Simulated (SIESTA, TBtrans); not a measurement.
## Green-function transport: 1,7-heptanedithiolate between adatoms on two Al(111) faces, 3 x 3 cell

Aim: how much does the transmission of 1,7-heptanedithiolate between adatoms on two Al(111) faces, 3 x 3 cell hang on the level of theory, and what does each level cost? The current runs along the third cell vector; the first and last atoms are layers of the leads.

Calculated with SIESTA 5.4.2 and TBtrans 5.4.2; PBE, numerical atomic orbitals (DZP), PseudoDojo norm-conserving files converted to PSML; other levels are named step by step, in the first sound run; inputs show where later runs differ.

## (1) Starting point

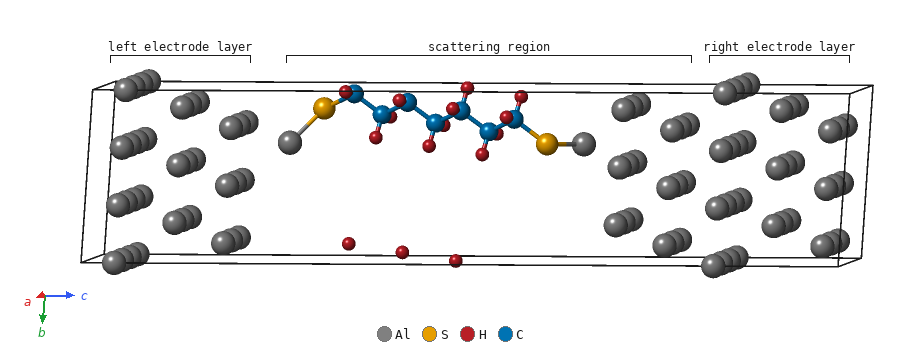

The cell as given, from the side, with the c axis across the page (aluminium grey, sulfur orange, hydrogen red, carbon blue). Bonds to atoms that aren't drawn are left out. Some periodic images of atoms are drawn too.

The cell holds 97 atoms: 74 Al, 2 S, 14 H and 7 C. Its edges and angles: a = 8.570 Å, b = 8.570 Å, c = 33.550 Å, α = 90.0°, β = 90.0°, γ = 60.0°. Regions: left electrode layer, 27 atoms (27 Al); scattering region, 43 atoms (20 Al, 2 S, 14 H and 7 C); right electrode layer, 27 atoms (27 Al). The structure's axis is c.

## (2) One principal layer of the lead

First the electrode alone: a periodic run of one principal layer, saved for the self-energies. Its Fermi level is the reference for all that follows.

Input file ELEC.fdf:

```
SystemLabel ELEC
NumberOfAtoms 27
NumberOfSpecies 4
%block ChemicalSpeciesLabel
  1 13 Al
  2 16 S
  3 1 H
  4 6 C
%endblock ChemicalSpeciesLabel
LatticeConstant 1.0 Ang
%block LatticeVectors
  8.570134 0.000000 0.000000
  4.285067 7.421954 0.000000
  0.000000 0.000000 6.997485
%endblock LatticeVectors
AtomicCoordinatesFormat Ang
%block AtomicCoordinatesAndAtomicSpecies
  0.000000 0.000000 1.166248 1
  1.428356 2.473985 1.166248 1
  2.856711 4.947969 1.166248 1
  2.856711 0.000000 1.166248 1
  4.285067 2.473985 1.166248 1
  5.713423 4.947969 1.166248 1
  5.713423 0.000000 1.166248 1
  7.141778 2.473985 1.166248 1
  8.570134 4.947969 1.166248 1
  1.428356 0.824662 3.498743 1
  2.856711 3.298646 3.498743 1
  4.285067 5.772631 3.498743 1
  4.285067 0.824662 3.498743 1
  5.713423 3.298646 3.498743 1
  7.141778 5.772631 3.498743 1
  7.141778 0.824662 3.498743 1
  8.570134 3.298646 3.498743 1
  9.998490 5.772631 3.498743 1
  2.856711 1.649323 5.831238 1
  4.285067 4.123308 5.831238 1
  5.713423 6.597292 5.831238 1
  5.713423 1.649323 5.831238 1
  7.141778 4.123308 5.831238 1
  8.570134 6.597292 5.831238 1
  8.570134 1.649323 5.831238 1
  9.998490 4.123308 5.831238 1
  11.426846 6.597292 5.831238 1
%endblock AtomicCoordinatesAndAtomicSpecies
XC.Functional GGA
XC.Authors PBE
PAO.BasisSize DZP
PAO.EnergyShift 0.01 Ry
PAO.SplitNorm 0.15
Mesh.Cutoff 250 Ry
ElectronicTemperature 300 K
Spin non-polarized
MaxSCFIterations 200
SCF.MustConverge true
SCF.DM.Tolerance 0.0001
SCF.H.Tolerance 0.001 eV
SCF.Mixer.Method Pulay
SCF.Mixer.Weight 0.05
SCF.Mixer.History 10
WriteMullikenPop 1
%block kgrid.MonkhorstPack
  4 0 0 0.0
  0 4 0 0.0
  0 0 14 0.0
%endblock kgrid.MonkhorstPack
Diag.ParallelOverK true
TS.HS.Save true
TS.DE.Save true
```

Started as:

```sh
$ OMP_NUM_THREADS=1 mpirun -n 4 siesta ELEC.fdf > dzp.lead.out
```

The program printed:

```text
[set-up: chosen lines alone; mixer, timer, moment and ruler lines and repeats of a warning are left out throughout]
                           *  WELCOME TO SIESTA  *
reinit: Reading from file ELEC.fdf
reinit: System Label: ELEC
%block PAO.Basis                 # Define Basis set
# WARNING: This information might be incomplete!
Al                    2                    # Species label, number of l-shells
 n=3   0   2                         # n, l, Nzeta
   6.130      4.449
   1.000      1.000
 n=3   1   2 P   1                   # n, l, Nzeta, Polarization, NzetaPol
   7.969      5.883
   1.000      1.000
S                     2                    # Species label, number of l-shells
 n=3   0   2                         # n, l, Nzeta
   4.449      3.085
   1.000      1.000
 n=3   1   2 P   1                   # n, l, Nzeta, Polarization, NzetaPol
   5.501      3.851
   1.000      1.000
H                     1                    # Species label, number of l-shells
 n=1   0   2 P   1                   # n, l, Nzeta, Polarization, NzetaPol
   5.233      3.529
   1.000      1.000
C                     2                    # Species label, number of l-shells
 n=2   0   2                         # n, l, Nzeta
   4.484      3.048
   1.000      1.000
 n=2   1   2 P   1                   # n, l, Nzeta, Polarization, NzetaPol
   5.436      3.692
   1.000      1.000
%endblock PAO.Basis
siesta: System type = bulk
initatomlists: Number of atoms, orbitals, and projectors:     27   351   486
redata: Spin configuration                          = none
redata: Mesh Cutoff                                 =   250.0000 Ry
redata: Max. number of SCF Iter                     =      200
Total number of electrons:    81.000000
siesta: k-grid: Number of k-points = 124
Attempting to read DM from file... Failed...
InitMesh: MESH = 72 x 72 x 72 = 373248
InitMesh: Mesh cutoff (required, used) =   250.000   260.094 Ry
[...]
iscf     Eharris(eV)        E_KS(eV)     FreeEng(eV)     dDmax    Ef(eV) dHmax(eV)
   scf:    1    -1623.557224    -1700.601497    -1700.622582  1.646963 -4.659080  0.067453
   scf:    2    -1700.607585    -1700.604543    -1700.625588  0.001815 -4.660932  0.063900
   scf:    3    -1700.657862    -1700.631832    -1700.652139  0.031137 -4.695074  0.000674
   scf:    4    -1700.631819    -1700.631825    -1700.652141  0.000165 -4.694970  0.000379
   scf:    5    -1700.631820    -1700.631823    -1700.652142  0.000047 -4.695110  0.000053
SCF Convergence by DM+H criterion
max |DM_out - DM_in|         :     0.0000470320
max |H_out - H_in|      (eV) :     0.0000531692
SCF cycle converged after 5 iterations
[...]
siesta: E_KS(eV) =            -1700.6318
[...]
Max    0.000020    constrained
[...]
siesta: Final energy (eV):
siesta:  Band Struct. =    -738.589939
siesta:       Kinetic =     623.698105
siesta:       Hartree =       2.572968
siesta:         Edftu =       0.000000
siesta:       Eso     =       0.000000
siesta:    Ext. field =       0.000000
siesta:         Exch. =    -678.905535
siesta:         Corr. =    -116.845313
siesta:     Bulk bias =       0.000000
siesta:   Exch.-corr. =    -795.750847
siesta:  Ion-electron =    -570.476854
siesta:       Ion-ion =    -960.675194
siesta:       Ekinion =       0.000000
siesta: D3 dispersion =       0.000000
siesta:         Total =   -1700.631823
siesta:         Fermi =      -4.695110
[...]
WARNING: BASIS_ENTHALPY and BASIS_HARRIS_ENTHALPY files are deprecated. They will be removed in future releases.
[...]
Mulliken Atomic Populations:
Atom #   charge [q] valence [e]  Species
     1     0.000001    2.999999  Al
     2    -0.000001    3.000001  Al
     3    -0.000001    3.000001  Al
     4     0.000002    2.999998  Al
     5    -0.000000    3.000000  Al
     6    -0.000001    3.000001  Al
     7     0.000002    2.999998  Al
     8    -0.000001    3.000001  Al
     9     0.000000    3.000000  Al
    10     0.000000    3.000000  Al
    11    -0.000001    3.000001  Al
    12     0.000000    3.000000  Al
    13     0.000001    2.999999  Al
    14    -0.000001    3.000001  Al
    15     0.000000    3.000000  Al
    16     0.000001    2.999999  Al
    17    -0.000001    3.000001  Al
    18     0.000001    2.999999  Al
    19     0.000000    3.000000  Al
    20    -0.000002    3.000002  Al
    21    -0.000000    3.000000  Al
    22     0.000000    3.000000  Al
    23    -0.000001    3.000001  Al
    24     0.000002    2.999998  Al
    25     0.000000    3.000000  Al
    26    -0.000001    3.000001  Al
    27     0.000000    3.000000  Al
--------------------
 Total    -0.000000
[...]
Job completed
Job completed
```

Elapsed: 52 s, on 4 MPI ranks of Arm Neoverse V2, shared host; peak memory 1.5 GiB.

Numbers from this step:

- free energy: -1700.6521 eV
- Fermi energy: -4.695 eV
- orbitals: 351
- largest coupling past the next principal layer: 1.08e-7 eV

SIESTA lists orbital radii in bohr. The longest on the lead's atoms, 7.97 bohr, is 4.22 Å, so two such orbitals overlap up to 8.43 Å; the nearest atoms of layers two apart are 9.47 Å apart. The projectors of the pseudopotentials let the Hamiltonian reach a little farther than the overlap.

The open system couples each principal layer to its neighbours alone. The stored Hamiltonian's elements past the next layer are 1.1e-7 eV at most, small enough to leave out.

## (3) The junction at zero bias, case PBE, DZP

This step: PBE, numerical atomic orbitals (DZP), PseudoDojo norm-conserving files converted to PSML; periodic run of the junction (SIESTA 5.4.2).

The junction runs as a periodic cell, and its Hamiltonian is saved for the transmission.

Input file DEV.fdf:

```
SystemLabel DEV
NumberOfAtoms 97
NumberOfSpecies 4
%block ChemicalSpeciesLabel
  1 13 Al
  2 16 S
  3 1 H
  4 6 C
%endblock ChemicalSpeciesLabel
LatticeConstant 1.0 Ang
%block LatticeVectors
  8.570134 0.000000 0.000000
  4.285067 7.421954 0.000000
  0.000000 0.000000 33.550267
%endblock LatticeVectors
AtomicCoordinatesFormat Ang
%block AtomicCoordinatesAndAtomicSpecies
  0.000000 0.000000 1.166248 1
  1.428356 2.473985 1.166248 1
  2.856711 4.947969 1.166248 1
  2.856711 0.000000 1.166248 1
  4.285067 2.473985 1.166248 1
  5.713423 4.947969 1.166248 1
  5.713423 0.000000 1.166248 1
  7.141778 2.473985 1.166248 1
  8.570134 4.947969 1.166248 1
  1.428356 0.824662 3.498743 1
  2.856711 3.298646 3.498743 1
  4.285067 5.772631 3.498743 1
  4.285067 0.824662 3.498743 1
  5.713423 3.298646 3.498743 1
  7.141778 5.772631 3.498743 1
  7.141778 0.824662 3.498743 1
  8.570134 3.298646 3.498743 1
  9.998490 5.772631 3.498743 1
  2.856711 1.649323 5.831238 1
  4.285067 4.123308 5.831238 1
  5.713423 6.597292 5.831238 1
  5.713423 1.649323 5.831238 1
  7.141778 4.123308 5.831238 1
  8.570134 6.597292 5.831238 1
  8.570134 1.649323 5.831238 1
  9.998490 4.123308 5.831238 1
  11.426846 6.597292 5.831238 1
  4.285067 2.473985 7.930483 1
  3.509970 0.990948 9.358665 2
  5.434332 0.174475 10.534974 3
[... 61 atom lines left out ...]
  5.713423 1.649323 32.384019 1
  7.141778 4.123308 32.384019 1
  8.570134 6.597292 32.384019 1
  8.570134 1.649323 32.384019 1
  9.998490 4.123308 32.384019 1
  11.426846 6.597292 32.384019 1
%endblock AtomicCoordinatesAndAtomicSpecies
XC.Functional GGA
XC.Authors PBE
PAO.BasisSize DZP
PAO.EnergyShift 0.01 Ry
PAO.SplitNorm 0.15
Mesh.Cutoff 250 Ry
ElectronicTemperature 300 K
Spin non-polarized
MaxSCFIterations 200
SCF.MustConverge true
SCF.DM.Tolerance 0.0001
SCF.H.Tolerance 0.001 eV
SCF.Mixer.Method Pulay
SCF.Mixer.Weight 0.05
SCF.Mixer.History 10
WriteMullikenPop 1
%block kgrid.MonkhorstPack
  4 0 0 0.0
  0 4 0 0.0
  0 0 2 0.0
%endblock kgrid.MonkhorstPack
%block TS.Elecs
  Left
  Right
%endblock TS.Elecs
%block TS.Elec.Left
  HS ELEC.TSHS
  chemical-potential Left
  semi-inf-direction -A3
  electrode-position 1
  bulk false
  Eta 0.0001 eV
  Out-of-core true
  tbt.Out-of-core false
%endblock TS.Elec.Left
%block TS.Elec.Right
  HS ELEC.TSHS
  chemical-potential Right
  semi-inf-direction +A3
  electrode-position end -1
  bulk false
  Eta 0.0001 eV
  Out-of-core true
  tbt.Out-of-core false
%endblock TS.Elec.Right
%block TS.ChemPots
  Left
  Right
%endblock TS.ChemPots
%block TS.ChemPot.Left
  mu V/2
  contour.eq
    begin
      C-Left
      T-Left
    end
%endblock TS.ChemPot.Left
%block TS.Contour.C-Left
  part circle
  from -40.0 eV + V/2 to -10 kT + V/2
  points 25
  method g-legendre
%endblock TS.Contour.C-Left
%block TS.Contour.T-Left
  part tail
  from prev to inf
  points 10
  method g-fermi
%endblock TS.Contour.T-Left
%block TS.ChemPot.Right
  mu -V/2
  contour.eq
    begin
      C-Right
      T-Right
    end
%endblock TS.ChemPot.Right
%block TS.Contour.C-Right
  part circle
  from -40.0 eV - V/2 to -10 kT - V/2
  points 25
  method g-legendre
%endblock TS.Contour.C-Right
%block TS.Contour.T-Right
  part tail
  from prev to inf
  points 10
  method g-fermi
%endblock TS.Contour.T-Right
TS.Elecs.Neglect.Principal true
TS.Contours.Eq.Pole 2.5 eV
%block TS.Contours.nEq
  neq
%endblock TS.Contours.nEq
%block TS.Contour.nEq.neq
  part line
  from -|V|/2 - 5 kT to |V|/2 + 5 kT
  delta 0.02 eV
  method mid-rule
%endblock TS.Contour.nEq.neq
SaveElectrostaticPotential true
DM.UseSaveDM true
SolutionMethod diagon
TS.HS.Save true
```

Started as:

```sh
$ OMP_NUM_THREADS=1 mpirun -n 4 siesta DEV.fdf > dzp.scf0.out
```

The program printed:

```text
[set-up: chosen lines alone; mixer, timer, moment and ruler lines and repeats of a warning are left out throughout]
                           *  WELCOME TO SIESTA  *
reinit: Reading from file DEV.fdf
reinit: System Label: DEV
# WARNING: This information might be incomplete!
siesta: System type = bulk
initatomlists: Number of atoms, orbitals, and projectors:     97  1149  1494
redata: Spin configuration                          = none
redata: Mesh Cutoff                                 =   250.0000 Ry
redata: Max. number of SCF Iter                     =      200
Total number of electrons:   276.000000
siesta: k-grid: Number of k-points = 23
Attempting to read DM from file... Failed...
InitMesh: MESH = 72 x 72 x 320 = 1658880
InitMesh: Mesh cutoff (required, used) =   250.000   251.426 Ry
[...]
iscf     Eharris(eV)        E_KS(eV)     FreeEng(eV)     dDmax    Ef(eV) dHmax(eV)
   scf:    1    -6405.037488    -6606.292737    -6606.355610  1.913164 -4.593579 10.384796
   scf:    2    -6549.535060    -6603.412074    -6603.486844  0.046320 -4.388884 12.678561
   scf:    3    -6618.979480    -6619.708524    -6619.767879  0.018103 -4.461772  5.033892
   scf:    4    -6622.073554    -6621.117162    -6621.173674  0.021055 -4.411686  4.940782
   scf:    5    -6623.045856    -6622.851895    -6622.907556  0.077626 -4.365406  1.224610
   scf:    6    -6622.946479    -6622.932032    -6622.987925  0.001614 -4.361861  0.858327
   scf:    7    -6622.887433    -6623.017806    -6623.075127  0.003492 -4.346855  0.891424
   scf:    8    -6622.812977    -6623.055714    -6623.113107  0.011364 -4.339202  1.020957
   scf:    9    -6623.095285    -6623.091977    -6623.148755  0.008266 -4.282453  0.838480
   scf:   10    -6623.199854    -6623.169072    -6623.226880  0.001272 -4.285328  0.198210
   scf:   11    -6623.175241    -6623.176658    -6623.234883  0.002428 -4.278367  0.079504
   scf:   12    -6623.167131    -6623.175283    -6623.233325  0.001117 -4.279563  0.187398
   scf:   13    -6623.179266    -6623.178582    -6623.236777  0.001031 -4.276892  0.027387
   scf:   14    -6623.178916    -6623.178786    -6623.236956  0.000429 -4.275075  0.016845
   scf:   15    -6623.178903    -6623.178859    -6623.237068  0.000635 -4.274200  0.005132
   scf:   16    -6623.178878    -6623.178869    -6623.237081  0.000095 -4.273930  0.004382
   scf:   17    -6623.178890    -6623.178881    -6623.237099  0.000201 -4.273390  0.004438
   scf:   18    -6623.178886    -6623.178884    -6623.237104  0.000105 -4.273116  0.002148
   scf:   19    -6623.178883    -6623.178884    -6623.237106  0.000067 -4.273027  0.001287
   scf:   20    -6623.178882    -6623.178883    -6623.237107  0.000020 -4.272986  0.001031
   scf:   21    -6623.178875    -6623.178879    -6623.237107  0.000050 -4.272903  0.000595
SCF Convergence by DM+H criterion
max |DM_out - DM_in|         :     0.0000497860
max |H_out - H_in|      (eV) :     0.0005950193
SCF cycle converged after 21 iterations
[...]
siesta: E_KS(eV) =            -6623.1789
[...]
Max    1.211301    constrained
[...]
[... cut ...]
[...]
siesta: Final energy (eV):
siesta:  Band Struct. =   -2559.219288
siesta:       Kinetic =    2889.374858
siesta:       Hartree =   16125.298732
siesta:         Edftu =       0.000000
siesta:       Eso     =       0.000000
siesta:    Ext. field =       0.000000
siesta:         Exch. =   -2505.142911
siesta:         Corr. =    -374.213601
siesta:     Bulk bias =       0.000000
siesta:   Exch.-corr. =   -2879.356511
siesta:  Ion-electron =  -34752.814182
siesta:       Ion-ion =   11994.318224
siesta:       Ekinion =       0.000000
siesta: D3 dispersion =       0.000000
siesta:         Total =   -6623.178879
siesta:         Fermi =      -4.272903
[...]
WARNING: BASIS_ENTHALPY and BASIS_HARRIS_ENTHALPY files are deprecated. They will be removed in future releases.
[...]
dhscf: Vacuum level (max, mean) =   -0.446862   -0.944150 eV
[...]
Job completed
Job completed
```

Elapsed: 14 min, on 4 MPI ranks; peak memory 2.4 GiB.

This step gave:

| Item | Value |
| --- | --- |
| free energy | -6623.2371 eV |
| Fermi energy | -4.273 eV |
| orbitals | 1149 |

This run is periodic; the leads' self-energies come in only at the next step. The largest force on an atom between the electrode layers is 1.2 eV/Å, so this geometry lies well off its minimum at this level.

(Continued in part 2 of 2.)

[Logs are printed without paths, hosts, clocks, repeated set-up lines and the standing remarks that a program may print on its own settings, such as how far it seeks lower states.]

[Hosts, paths, dates, database ids (printed as entryN), source tags and the programs' standing remarks are cut or masked in the printed files.]

[The hand estimate by Mott's formula is printed only where it lies within 25 % of the full integral.]
